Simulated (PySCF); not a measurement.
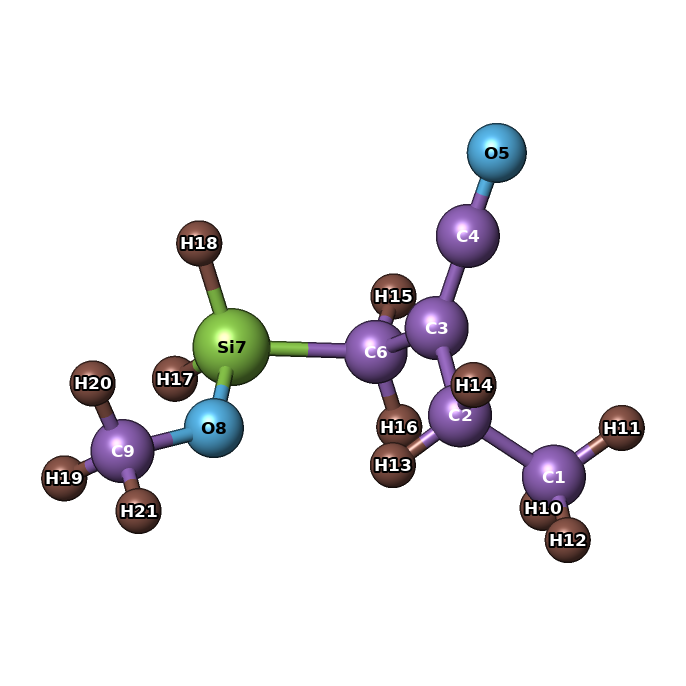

Every bond is drawn as one stick. The geometry was computed by an optimisation with GFN2-xTB. No frequency run is at hand to confirm it as a minimum. Level of theory: PBE0/pcSseg-1 (PySCF 2.14.0).

### Which bond between heavy atoms has the highest Mayer bond order?

C4–O5, 2.13, at a length of 1.172 Å.

List the Mayer bond orders of C1–C2, C2–C3, C3–C4, C3–C6, C4–O5, C6–Si7, Si7–O8, O8–C9 (bonds between heavy atoms, one of each equivalent set).

```json
{"bond": "C1–C2", "Mayer order": "1.04", "length (Å)": "1.528"}
{"bond": "C2–C3", "Mayer order": "1.00", "length (Å)": "1.514"}
{"bond": "C3–C4", "Mayer order": "1.73", "length (Å)": "1.294"}
{"bond": "C3–C6", "Mayer order": "0.99", "length (Å)": "1.509"}
{"bond": "C4–O5", "Mayer order": "2.13", "length (Å)": "1.172"}
{"bond": "C6–Si7", "Mayer order": "0.90", "length (Å)": "1.903"}
{"bond": "Si7–O8", "Mayer order": "0.97", "length (Å)": "1.622"}
{"bond": "O8–C9", "Mayer order": "0.90", "length (Å)": "1.396"}
```

The geometry is semi-empirical. Around Si such bond lengths and angles can be off by a tenth of an ångström or more and by several degrees, and values that hang on the shape move with them.

Cost: the PBE0/pcSseg-1 NMR shielding run behind this (21 atoms in its input) took 86 s on one thread of Arm Neoverse N1, with a peak memory of 1 GiB. The host was shared with other jobs, which can slow a run.
